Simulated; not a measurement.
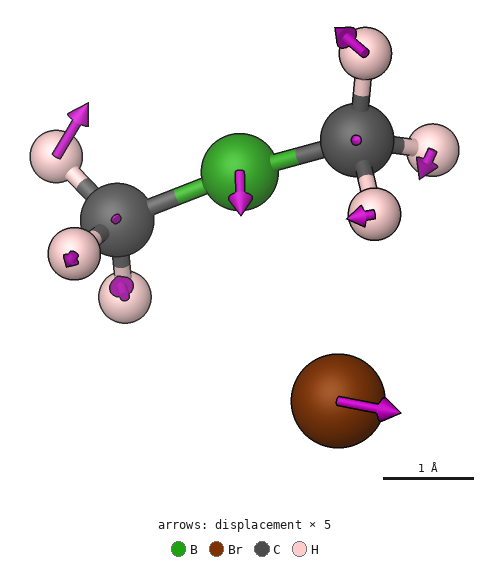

This is a constrained relaxation of C₂H₆BBr. The starting structure is drawn; purple arrows show the displacements, 5 times their true length. The two geometries are superimposed by the best rigid fit.

The picture is a ball-and-stick view, seen at a tilt.

The reaction that was planned forms Br2–H4 and breaks B1–Br2, C3–H4 (atoms numbered from 1 in input order).

All numbers below come from an electronic-structure code, RKS PBE0-D4/def2-SVP.

The input:
```yaml
crystal:
  periodic: [false, false, false]
  atoms:
    - {symbol: B, position_ang: [-0.155000, 0.220800, 0.413600]}
    - {symbol: Br, position_ang: [0.425200, -1.061700, -2.581000]}
    - {symbol: C, position_ang: [-0.256800, 1.299900, -0.573500]}
    - {symbol: H, position_ang: [0.176100, 0.824500, -1.527000]}
    - {symbol: C, position_ang: [0.140900, -1.005300, 1.234800]}
    - {symbol: H, position_ang: [-1.267600, 1.563800, -0.881400]}
    - {symbol: H, position_ang: [0.283800, 2.221800, -0.367700]}
    - {symbol: H, position_ang: [-0.619500, -1.768200, 1.049500]}
    - {symbol: H, position_ang: [1.089100, -1.448100, 0.919600]}
    - {symbol: H, position_ang: [0.183800, -0.847600, 2.313100]}
basis:
  gaussian: {orbitals: def2-SVP}
hamiltonian: {xc: pbe0, dispersion: d4}
relax: {f_tol: 0.04, max_steps: 150, escape_saddle: false, constraints: [{distance: [1, 3]}, {distance: [0, 1]}, {distance: [2, 3]}]}
```

Launched with:
```bash
dft run in.yaml --threads 4 --pin off --events-out ev --progress --plain --max-ram 9574MiB
```

What happened in the run?

Answer. Over 6 geometry steps the energy falls by 11.3 kJ/mol. Largest force component left free by the constraints: 0.56 eV/Å at the start, 0.011 eV/Å at the end. Br2 moves most after the best rigid fit: 0.16 Å. Largest moves by element: Br 0.16 Å, H 0.15 Å, B 0.12 Å, C 0.02 Å. Near-neighbour distances that change, for instance: C3–H6 1.089 → 1.102 Å, B1–C5 1.505 → 1.498 Å. Among the angles between lasting bonds that change: H4–C3–H7 108.7° → 115.6°, B1–C3–H4 103.2° → 96.3°, C3–B1–C5 168.7° → 174.8°.

A run of the PBE0-D4/def2-SVP calculation behind this (10 atoms in its input) took 12 s of wall time on 4 threads of Arm Neoverse V2. The host was shared, and the program was a development build.
